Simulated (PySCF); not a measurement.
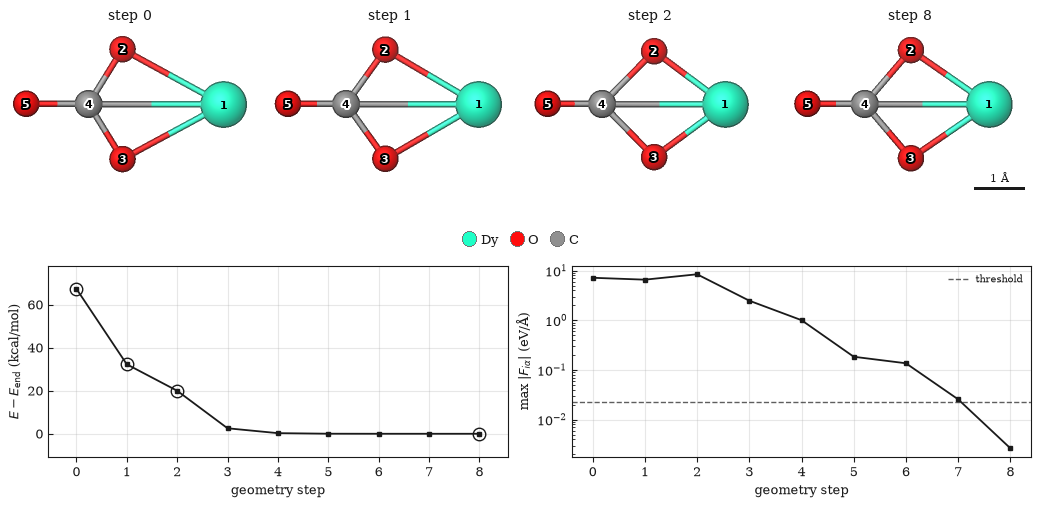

Frames of a relaxation of DyCO₃ (charge +2), marked on the history of the run. The picture is a ball-and-stick view, seen face on.

Computed with RKS PBE0, Dy lcecp-2-SVP with ECP54, O def2-SVP, C def2-SVP; non-relativistic Hamiltonian with scalar-relativistic core potentials; density fitting in PySCF. (symmetry kept (C2v))

Q: What happens along the run?

A: Dy1 moves most after the best rigid fit: 0.29 Å. By element the largest moves are Dy 0.29 Å, O 0.17 Å, C 0.08 Å. Near-neighbour distances that change, for instance: Dy1–O2 2.307 → 1.909 Å, Dy1–C4 2.708 → 2.499 Å, O2–C4 1.293 → 1.426 Å, C4–O5 1.250 → 1.148 Å. Bond angles that change, for instance: O2–C4–O3 116.6° → 98.9°, O2–Dy1–O3 56.9° → 69.2°, O2–C4–O5 121.7° → 130.5°. The energy falls by 67.4 kcal/mol in 8 geometry steps. Largest force component: 7.2 eV/Å at the start, 0.0027 eV/Å at the end. Cost: 48 s on 2 threads of Arm Neoverse V1, on a shared host, peak memory 0.69 GiB. From step 0 to 1: Dy1 moves most (0.10 Å), energy −35.1 kcal/mol. From step 1 to 2: Dy1 moves most (0.26 Å), energy −12.3 kcal/mol. From step 2 to 8: Dy1 moves most (0.08 Å), energy −20.0 kcal/mol.

| step | E − E(0), kcal/mol | largest force component, eV/Å |
| --- | --- | --- |
| 0 | 0.00 | 7.1982 |
| 1 | -35.09 | 6.5925 |
| 2 | -47.39 | 8.4637 |
| 3 | -64.83 | 2.4857 |
| 4 | -67.10 | 1.0072 |
| 5 | -67.36 | 0.1848 |
| 6 | -67.39 | 0.1365 |
| 7 | -67.39 | 0.0256 |
| 8 | -67.39 | 0.0027 |
